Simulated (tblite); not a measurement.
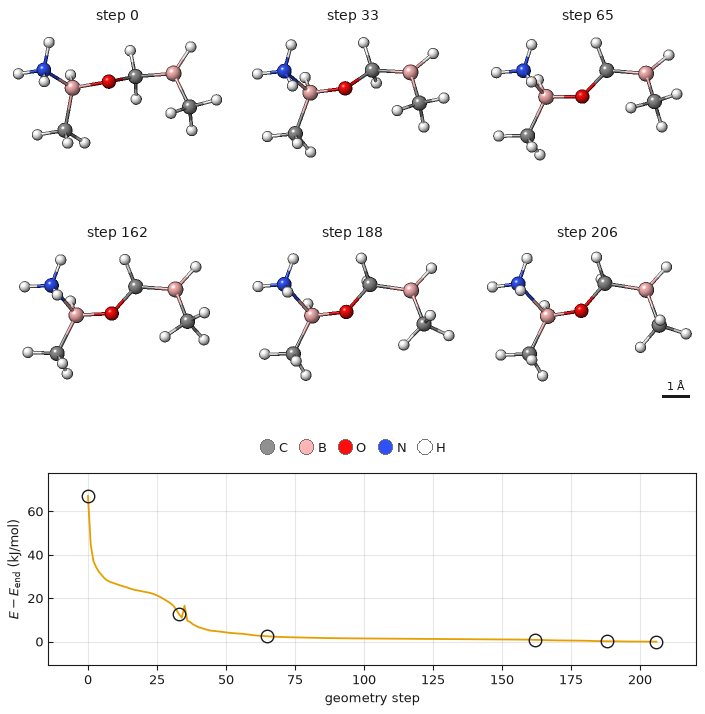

Frames of a relaxation of C3H13B2NO, marked on the history of the run. A ball-and-stick model, seen face on.

Method: GFN2-xTB geometry optimisation, gas phase in tblite 0.8.0. 

Describe the path.

Answer. An H atom moves most after the best rigid fit: 1.39 Å. By element the largest moves are H 1.39 Å, B 0.52 Å, O 0.51 Å, C 0.49 Å, N 0.32 Å. Among the contacts that change: B–N 1.532 → 1.839 Å, B–O 1.491 → 1.399 Å, H–N 1.052 → 1.012 Å, B–C 1.605 → 1.565 Å. Among the angles between lasting bonds that change: C–B–H 107.9° → 117.1°, C–O–B 111.9° → 120.7°, C–B–N 110.2° → 101.5°. Among other motions, groups turn about B–C by about 85°, B–C by about 60°, B–O by about 60°. The energy falls by 67.1 kJ/mol in 206 geometry steps. From step 0 to 33: an H atom moves most (0.70 Å), energy −54.4 kJ/mol. From step 33 to 65: an H atom moves most (0.48 Å), energy −10.2 kJ/mol. From step 65 to 162: an H atom moves most (0.59 Å), energy −1.64 kJ/mol. From step 162 to 188: an H atom moves most (0.59 Å), energy −0.65 kJ/mol. From step 188 to 206: an H atom moves most (0.32 Å), energy −0.19 kJ/mol.

| step | E − E(0), kJ/mol |
| --- | --- |
| 0 | 0.00 |
| 1 | -22.43 |
| 2 | -30.05 |
| 3 | -32.87 |
| 4 | -34.95 |
| 5 | -36.46 |
| 6 | -37.91 |
| 7 | -38.90 |
| 8 | -39.52 |
| 9 | -39.97 |
| 10 | -40.44 |
| 20 | -43.95 |
| 31 | -50.63 |
| 41 | -60.77 |
| 51 | -62.98 |
| 62 | -64.35 |
| 72 | -65.01 |
| 82 | -65.36 |
| 93 | -65.54 |
| 103 | -65.61 |
| 113 | -65.70 |
| 123 | -65.84 |
| 134 | -65.91 |
| 144 | -65.97 |
| 154 | -66.05 |
| 165 | -66.40 |
| 175 | -66.57 |
| 185 | -66.83 |
| 196 | -67.02 |
| 206 | -67.09 |

Timing: the GFN2-xTB geometry optimisation behind this (20 atoms in its input) took 1.2 s (wall time) on one thread of Arm Neoverse V1, with a peak memory of 0.18 GiB. The host was shared with other jobs.
